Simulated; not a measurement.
# Ag/LiH/VN: predicting the conductance of a thicker barrier

Set-up. Plane waves with PAW datasets, PBE. Interfaces are relaxed in a short slab (with D3(BJ) where the barrier is layered), set between ideal electrode layers that go on as semi-infinite leads, and the zero-bias conductance G at 300 K comes from T(E) on a typed mesh. The error is the largest of the program's estimates from energy step, mesh, the leads' potential steps and neutrality; its separate bound for narrow resonances between the energies solved isn't counted and can be far larger. The lower electrode is Ag (fcc 111), the upper VN (rock salt 111) and the barrier LiH (rock salt 111), on a net of side 2.835 Å; d is the distance between the electrodes' last planes.

What is known so far:

| planes in the barrier | d (Å) | G (S/m²) | error (%) | lead step (meV) |
| --- | --- | --- | --- | --- |
| 4 | 7.28 | 8.50e13 | 15 | 11 |
| 6 | 9.62 | 3.18e13 | 15 | 11 |
| 8 | 11.95 | 1.25e13 | 15 | 11 |
| 10 | 14.28 | 5.49e12 | 15 | 11 |

**Question.** A further run has 12 planes, d = 16.61 Å. Fit G ∝ exp(−βd) to the rows shown and predict its conductance.

Working: Take y = ln G: 32.07, 31.09, 30.16 and 29.33. The means are d = 10.78 Å and y = 30.66; Σ(Δd Δy) = −10.67 and Σ(Δd)² = 27.21, so the slope is −0.392 Å⁻¹ (β = 0.392 Å⁻¹). At d = 16.61 Å, y = 30.66 − 0.392 × 5.83 = 28.38, or G = 2.11e12 S/m².

What the calculation gave: The run gave 2.53e12 S/m², with an error estimate of 20 % and a lead step of 11 meV. The prediction is 0.834 times that, too low by 17 %. That lies within the runs' own error estimates, carried through the fit.

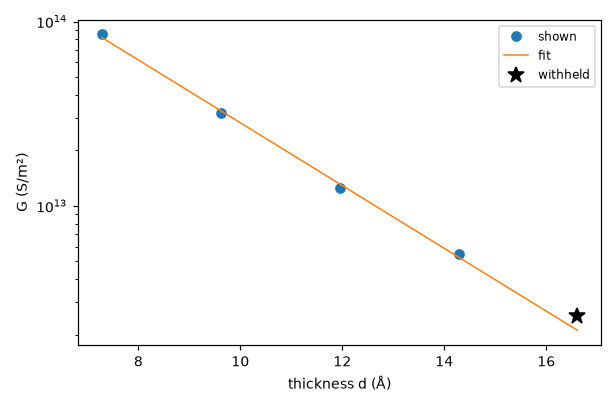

Fit and withheld run.

Caveats: The interfaces are ideal, one cell wide, strained to a common net and relaxed from one registry with their symmetry kept. PBE's gaps are too small, so true decay constants are likely larger where the Fermi level lies deep in a gap. No spin-orbit coupling, phonons, disorder or image charges enter. The rows shown are chosen by tests on error estimates (under 100 to 120 %), lead steps (under 150 meV, though the program warns over 25), intact interfaces and, for fits, a steady trend in the rows shown; the data set holds 414 series of this kind, and not all pass.

Wall times in the study that this comes from, which may hold more runs than are used here (PBE, cutoff 420 eV), all on 8 threads of Arm Neoverse V2, shared host:

| run | formula | atoms | k-mesh | wall time |
| --- | --- | --- | --- | --- |
| cell relaxation | Ag | 3 | 18×18×4 | 3.4 s |
| cell relaxation | VN | 6 | 18×18×4 | 8.1 s |
| relaxation of atoms | Li2VAg2H2N | 16 | 12×12×1 | 18 s |
